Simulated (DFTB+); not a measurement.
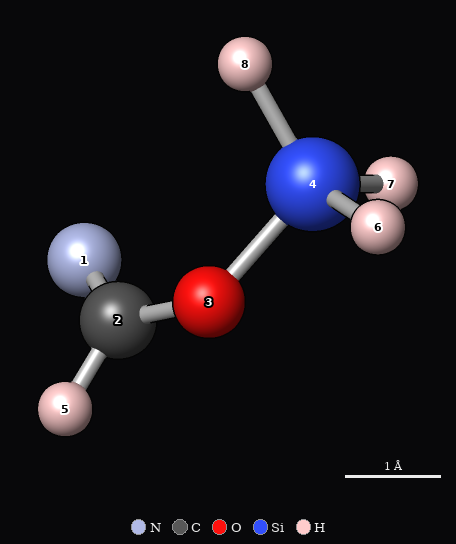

**Figure 1.** The starting structure (ball-and-stick view, seen at a tilt; atoms are numbered from 1 in the order of the input). Bond lengths as drawn: C–H 1.11 Å, C–N 1.22 Å, C–O 1.32 Å, H–Si 1.46 Å and O–Si 1.65 Å.

Run report: CH$_{4}$NOSi, geometry relaxation (part 1 of 3)

System: CH$_{4}$NOSi, multiplicity 2, SMILES [N]=CO[SiH3].
Method: GFN1-xTB, R-SCC, dispersion built in (DFTB+ 25.1).

The geometry comes from this level: GFN2-xTB.

Input (dftb_in.hsd):
```
Geometry = xyzFormat {
  <<< "mol.xyz"
}

Driver = GeometryOptimisation {
  Optimiser = Rational {}
  MaxSteps = 200
  Convergence = {
    GradElem = 0.003
  }
  AppendGeometries = Yes
}

Hamiltonian = xTB {
  Method = "GFN1-xTB"
  SCCTolerance = 1e-08
  Filling = Fermi {
    Temperature [Kelvin] = 300
  }
  SpinPolarisation = Colinear {
    UnpairedElectrons = 1
  }
  SpinConstants = {
    ShellResolvedSpin = No
    N = 0.0
    C = 0.0
    O = 0.0
    Si = 0.0
    H = 0.0
  }
}

Analysis = {
  PrintForces = Yes
}

Options = {
  WriteResultsTag = Yes
}

ParserOptions = {
  ParserVersion = 14
}
```

File mol.xyz:
```
8

N      1.604470    -0.291140     1.358940
C      1.433900     0.256450     0.277920
O      0.372520     0.385790    -0.504430
Si    -1.157440    -0.189330    -0.256180
H      2.312580     0.758700    -0.180860
H     -1.738160     0.331380    -1.485460
H     -1.122820    -1.645320    -0.173600
H     -1.705060     0.393470     0.963670
```

Hardware: 1 thread of Intel Xeon @ 2.50GHz (Skylake/Cascade Lake), 32 GiB of memory available, shared host.

Launch command:
```bash
dftb+ > dftb.out
```

Log:
```
|  DFTB+ development version (commit: a23bfb2)

Reading input file 'dftb_in.hsd'
Parser version: 14

--------------------------------------------------------------------------------

Processed input in HSD format written to 'dftb_pin.hsd'

Starting initialization...
--------------------------------------------------------------------------------
OpenMP threads:              1
Chosen random seed:          364319076
Current stacksize:           unlimited
Mode:                        Geometry optimisation relaxation
Self consistent charges:     Yes
SCC-tolerance:                 0.100000E-07
Max. scc iterations:                    100
Shell resolved Hubbard:      Yes
Spin polarisation:           Yes
Nr. of up electrons:            12.000000
Nr. of down electrons:          11.000000
Periodic boundaries:         No
Electronic solver:           Relatively robust
Mixer:                       Broyden mixer
Mixing parameter:                  0.200000
Nr. of chrg. vec. in memory:            100
Max. SCC-cycles:                        100
Max. nr. of geometry steps:             200
tblite library version:      0.3.0
-> parametrization:          GFN1-xTB
-> repulsion:                Yes
-> dispersion:               Yes
-> halogen bonding:          Yes
-> electrostatics:           Yes
   -> isotropic:             Yes
   -> anisotropic:           No
   -> third-order:           Yes
Electronic temperature:              0.950045E-03 H      0.258520E-01 eV
Initial charges:             Set automatically (system chrg:   0.000E+00)
Included shells:             N:  s, p
                             C:  s, p
                             O:  s, p
                            Si:  s, p, d
                             H:  s, s2
Spin coupling constants:     N   1(s)-1(s):   0.000000E+00
                             N   1(s)-2(p):   0.000000E+00
                             N   2(p)-1(s):   0.000000E+00
                             N   2(p)-2(p):   0.000000E+00
                             C   1(s)-1(s):   0.000000E+00
                             C   1(s)-2(p):   0.000000E+00
                             C   2(p)-1(s):   0.000000E+00
                             C   2(p)-2(p):   0.000000E+00
                             O   1(s)-1(s):   0.000000E+00
                             O   1(s)-2(p):   0.000000E+00
                             O   2(p)-1(s):   0.000000E+00
                             O   2(p)-2(p):   0.000000E+00
                             Si  1(s)-1(s):   0.000000E+00
                             Si  1(s)-2(p):   0.000000E+00
                             Si  1(s)-3(d):   0.000000E+00
                             Si  2(p)-1(s):   0.000000E+00
                             Si  2(p)-2(p):   0.000000E+00
                             Si  2(p)-3(d):   0.000000E+00
                             Si  3(d)-1(s):   0.000000E+00
                             Si  3(d)-2(p):   0.000000E+00
                             Si  3(d)-3(d):   0.000000E+00
                             H   1(s)-1(s):   0.000000E+00
                             H   1(s)-2(s):   0.000000E+00
                             H   2(s)-1(s):   0.000000E+00
                             H   2(s)-2(s):   0.000000E+00
Extra options:
                             Mulliken analysis
                             Force calculation
Force type                   original

--------------------------------------------------------------------------------

***  Geometry step: 0

 iSCC Total electronic   Diff electronic      SCC error
    1   -0.13846149E+02    0.00000000E+00    0.92302222E+00
    2   -0.12980767E+02   -0.13846149E+02    0.15034703E+01
    3   -0.14031037E+02    0.86538151E+00    0.43876168E+00
    4   -0.14114999E+02   -0.10502699E+01    0.11278104E+00
    5   -0.14118898E+02   -0.83961974E-01    0.67917846E-01
    6   -0.14119395E+02   -0.38989798E-02    0.32374290E-01
    7   -0.14119496E+02   -0.49648762E-03    0.80179471E-02
    8   -0.14119511E+02   -0.10153326E-03    0.59528342E-02
    9   -0.14119522E+02   -0.15075658E-04    0.19907061E-02
   10   -0.14119523E+02   -0.10569758E-04    0.10187457E-02
   11   -0.14119523E+02   -0.92537407E-06    0.24117399E-03
   12   -0.14119523E+02   -0.26331682E-06    0.20883801E-03
   13   -0.14119523E+02   -0.11515260E-07    0.21754407E-04
   14   -0.14119523E+02   -0.12963906E-07    0.32508434E-05
   15   -0.14119523E+02   -0.28030911E-09    0.10341829E-05
   16   -0.14119523E+02   -0.26005864E-11    0.26922906E-06
   17   -0.14119523E+02   -0.24513724E-12    0.77607099E-09

Total Energy:                      -13.9942105987 H         -380.8018 eV
Extrapolated to 0K:                -13.9942105987 H         -380.8018 eV
Total Mermin free energy:          -13.9942105987 H         -380.8018 eV
Force related energy:              -13.9942105987 H         -380.8018 eV

total energy  -1.3994211E+01 H       energy change -1.3994211E+01 H
gradient norm  5.0362857E-02 H/a0    max. gradient  3.3369230E-02 H/a0
step length    0.0000000E+00 a0      max. step      0.0000000E+00 a0

--------------------------------------------------------------------------------

***  Geometry step: 1

 iSCC Total electronic   Diff electronic      SCC error
    1   -0.14117886E+02    0.00000000E+00    0.30288494E-01
    2   -0.14118051E+02    0.16369245E-02    0.14322496E-01
    3   -0.14118065E+02   -0.16473569E-03    0.57984153E-02
    4   -0.14118065E+02   -0.14413683E-04    0.83848200E-03
    5   -0.14118066E+02   -0.34544749E-06    0.20035285E-03
    6   -0.14118066E+02   -0.65768645E-06    0.93706055E-04
    7   -0.14118066E+02   -0.53138743E-07    0.49671797E-04
    8   -0.14118066E+02   -0.51951794E-08    0.18349410E-04
    9   -0.14118066E+02   -0.68753536E-09    0.20825903E-05
   10   -0.14118066E+02   -0.80532914E-10    0.77233906E-06
   11   -0.14118066E+02   -0.17195134E-11    0.33219570E-07
   12   -0.14118066E+02   -0.21849189E-12    0.34743159E-08

Total Energy:                      -13.9959273099 H         -380.8486 eV
Extrapolated to 0K:                -13.9959273099 H         -380.8486 eV
Total Mermin free energy:          -13.9959273099 H         -380.8486 eV
Force related energy:              -13.9959273099 H         -380.8486 eV

total energy  -1.3995927E+01 H       energy change -1.7167112E-03 H
gradient norm  2.7162963E-02 H/a0    max. gradient  1.5693532E-02 H/a0
step length    5.0235759E-02 a0      max. step      3.3285018E-02 a0

--------------------------------------------------------------------------------

***  Geometry step: 2

 iSCC Total electronic   Diff electronic      SCC error
    1   -0.14121133E+02    0.00000000E+00    0.17858795E-01
    2   -0.14121231E+02   -0.30670844E-02    0.66544270E-02
    3   -0.14121241E+02   -0.97774161E-04    0.21735274E-02
    4   -0.14121242E+02   -0.10289935E-04    0.76417137E-03
    5   -0.14121242E+02   -0.69920300E-06    0.18428795E-03
    6   -0.14121242E+02   -0.31621518E-06    0.81315947E-04
    7   -0.14121242E+02   -0.27257109E-07    0.46936131E-04
    8   -0.14121242E+02   -0.20054607E-08    0.19350796E-04
    9   -0.14121242E+02   -0.65364425E-09    0.17114379E-05
   10   -0.14121242E+02   -0.51180393E-10    0.22319893E-06
   11   -0.14121242E+02   -0.14281909E-11    0.35682130E-07
   12   -0.14121242E+02   -0.15987212E-13    0.14584547E-08

Total Energy:                      -13.9969562804 H         -380.8766 eV
Extrapolated to 0K:                -13.9969562804 H         -380.8766 eV
Total Mermin free energy:          -13.9969562804 H         -380.8766 eV
Force related energy:              -13.9969562804 H         -380.8766 eV

total energy  -1.3996956E+01 H       energy change -1.0289706E-03 H
gradient norm  2.3555266E-02 H/a0    max. gradient  1.3462440E-02 H/a0
step length    5.6924633E-02 a0      max. step      3.7347798E-02 a0

--------------------------------------------------------------------------------

***  Geometry step: 3

 iSCC Total electronic   Diff electronic      SCC error
    1   -0.14122335E+02    0.00000000E+00    0.12932930E-01
    2   -0.14122361E+02   -0.10929615E-02    0.64756604E-02
    3   -0.14122363E+02   -0.25220507E-04    0.26764474E-02
    4   -0.14122363E+02   -0.25399263E-05    0.58762250E-03
    5   -0.14122363E+02   -0.83643913E-07    0.17003570E-03
    6   -0.14122363E+02   -0.12430440E-06    0.32835995E-04
    7   -0.14122363E+02   -0.88749612E-08    0.26501594E-04
    8   -0.14122363E+02   -0.46907367E-09    0.67272909E-05
    9   -0.14122363E+02   -0.96990860E-10    0.85434473E-06
   10   -0.14122363E+02   -0.13232082E-10    0.25432202E-07
   11   -0.14122363E+02   -0.20605739E-12    0.41666084E-08

Total Energy:                      -13.9978513203 H         -380.9009 eV
Extrapolated to 0K:                -13.9978513203 H         -380.9009 eV
Total Mermin free energy:          -13.9978513203 H         -380.9009 eV
Force related energy:              -13.9978513203 H         -380.9009 eV

total energy  -1.3997851E+01 H       energy change -8.9503984E-04 H
gradient norm  2.3900502E-02 H/a0    max. gradient  1.1532737E-02 H/a0
step length    6.8881542E-02 a0      max. step      3.3474752E-02 a0

--------------------------------------------------------------------------------

***  Geometry step: 4

 iSCC Total electronic   Diff electronic      SCC error
    1   -0.14123506E+02    0.00000000E+00    0.56748563E-02
    2   -0.14123509E+02   -0.11429945E-02    0.39977107E-02
    3   -0.14123510E+02   -0.25380672E-05    0.15139103E-02
    4   -0.14123510E+02   -0.79737682E-06    0.46929964E-03
    5   -0.14123510E+02   -0.64464579E-07    0.86865586E-04
    6   -0.14123510E+02   -0.37794006E-07    0.12002842E-04
    7   -0.14123510E+02   -0.50894009E-08    0.69713875E-05
    8   -0.14123510E+02   -0.16428459E-09    0.16377213E-05
    9   -0.14123510E+02   -0.47274185E-10    0.84382714E-06
   10   -0.14123510E+02   -0.20623503E-11    0.20832767E-07
   11   -0.14123510E+02   -0.10480505E-12    0.12324711E-07
   12   -0.14123510E+02    0.71054274E-14    0.98889297E-09

Total Energy:                      -13.9986288811 H         -380.9221 eV
Extrapolated to 0K:                -13.9986288811 H         -380.9221 eV
Total Mermin free energy:          -13.9986288811 H         -380.9221 eV
Force related energy:              -13.9986288811 H         -380.9221 eV

total energy  -1.3998629E+01 H       energy change -7.7756087E-04 H
gradient norm  1.6183330E-02 H/a0    max. gradient  7.9240777E-03 H/a0
step length    8.7386503E-02 a0      max. step      4.8116587E-02 a0

--------------------------------------------------------------------------------

***  Geometry step: 5

 iSCC Total electronic   Diff electronic      SCC error
    1   -0.14123173E+02    0.00000000E+00    0.44919714E-02
    2   -0.14123179E+02    0.33628887E-03    0.21969468E-02
    3   -0.14123180E+02   -0.58867843E-05    0.10025438E-02
    4   -0.14123180E+02   -0.69360460E-06    0.31590596E-03
    5   -0.14123180E+02   -0.68961416E-07    0.60166585E-04
    6   -0.14123180E+02   -0.32827385E-07    0.15264894E-04
    7   -0.14123180E+02   -0.14882051E-08    0.12978509E-04
    8   -0.14123180E+02   -0.32004621E-10    0.29348081E-05
    9   -0.14123180E+02   -0.10617285E-10    0.38783838E-06
   10   -0.14123180E+02   -0.21298519E-11    0.73508595E-08

Total Energy:                      -13.9988899880 H         -380.9292 eV
Extrapolated to 0K:                -13.9988899880 H         -380.9292 eV
Total Mermin free energy:          -13.9988899880 H         -380.9292 eV
Force related energy:              -13.9988899880 H         -380.9292 eV

total energy  -1.3998890E+01 H       energy change -2.6110686E-04 H
gradient norm  1.0582201E-02 H/a0    max. gradient  5.2722209E-03 H/a0
step length    3.8845889E-02 a0      max. step      2.2896446E-02 a0

--------------------------------------------------------------------------------

***  Geometry step: 6

 iSCC Total electronic   Diff electronic      SCC error
    1   -0.14122750E+02    0.00000000E+00    0.35585927E-02
    2   -0.14122756E+02    0.43059718E-03    0.14551124E-02
    3   -0.14122756E+02   -0.61576238E-05    0.85284141E-03
    4   -0.14122756E+02   -0.61476302E-06    0.31463965E-03
    5   -0.14122756E+02   -0.49278460E-07    0.44987335E-04
    6   -0.14122756E+02   -0.15683691E-07    0.15010706E-04
    7   -0.14122756E+02   -0.71982775E-09    0.75567915E-05
    8   -0.14122756E+02   -0.50711435E-10    0.32621737E-05
    9   -0.14122756E+02   -0.11869616E-10    0.27344354E-06
   10   -0.14122756E+02   -0.42650328E-11    0.90961203E-08

Total Energy:                      -13.9990657290 H         -380.9340 eV
Extrapolated to 0K:                -13.9990657290 H         -380.9340 eV
Total Mermin free energy:          -13.9990657290 H         -380.9340 eV
Force related energy:              -13.9990657290 H         -380.9340 eV

total energy  -1.3999066E+01 H       energy change -1.7574096E-04 H
gradient norm  1.0238797E-02 H/a0    max. gradient  5.9587909E-03 H/a0
step length    3.0544322E-02 a0      max. step      1.5026997E-02 a0

--------------------------------------------------------------------------------

***  Geometry step: 7

 iSCC Total electronic   Diff electronic      SCC error
    1   -0.14122105E+02    0.00000000E+00    0.19898897E-02
    2   -0.14122109E+02    0.65109395E-03    0.16294619E-02
    3   -0.14122110E+02   -0.39467447E-05    0.10013425E-02
    4   -0.14122110E+02   -0.56486404E-06    0.27395460E-03
    5   -0.14122110E+02   -0.55506707E-07    0.65089667E-04
    6   -0.14122110E+02   -0.10931441E-07    0.13284030E-04
    7   -0.14122110E+02   -0.80899376E-09    0.59115404E-05
    8   -0.14122110E+02   -0.40788706E-10    0.20039688E-05
    9   -0.14122110E+02   -0.76845197E-11    0.64881983E-06
   10   -0.14122110E+02   -0.43236525E-11    0.79868502E-08

Total Energy:                      -13.9992695877 H         -380.9395 eV
Extrapolated to 0K:                -13.9992695877 H         -380.9395 eV
Total Mermin free energy:          -13.9992695877 H         -380.9395 eV
Force related energy:              -13.9992695877 H         -380.9395 eV

total energy  -1.3999270E+01 H       energy change -2.0385873E-04 H
gradient norm  1.2489538E-02 H/a0    max. gradient  6.4716650E-03 H/a0
step length    4.1892030E-02 a0      max. step      1.9537894E-02 a0

--------------------------------------------------------------------------------

***  Geometry step: 8

 iSCC Total electronic   Diff electronic      SCC error
    1   -0.14121088E+02    0.00000000E+00    0.32471516E-02
    2   -0.14121092E+02    0.10214268E-02    0.23314207E-02
    3   -0.14121093E+02   -0.33730281E-05    0.80007174E-03
    4   -0.14121093E+02   -0.10679497E-05    0.13120567E-03
    5   -0.14121093E+02   -0.14899826E-06    0.55295667E-04
    6   -0.14121093E+02   -0.71326944E-08    0.16823836E-04
    7   -0.14121093E+02   -0.11311823E-08    0.63662089E-05
    8   -0.14121093E+02   -0.32462921E-10    0.18762751E-05
    9   -0.14121093E+02   -0.61817218E-11    0.39046927E-06
   10   -0.14121093E+02   -0.93258734E-12    0.17981216E-07
   11   -0.14121093E+02   -0.17585933E-12    0.89196899E-08

Total Energy:                      -13.9995682300 H         -380.9476 eV
Extrapolated to 0K:                -13.9995682300 H         -380.9476 eV
Total Mermin free energy:          -13.9995682300 H         -380.9476 eV
Force related energy:              -13.9995682300 H         -380.9476 eV

total energy  -1.3999568E+01 H       energy change -2.9864232E-04 H
gradient norm  1.4577940E-02 H/a0    max. gradient  6.6752303E-03 H/a0
step length    7.2615398E-02 a0      max. step      3.5461300E-02 a0

--------------------------------------------------------------------------------

***  Geometry step: 9
```

Time and hardware: the DFTB+ run behind this (8 atoms in its input) took 0.67 s of wall time on one thread of Intel Xeon Platinum 8259CL (Skylake/Cascade Lake). The machine was shared with other jobs.
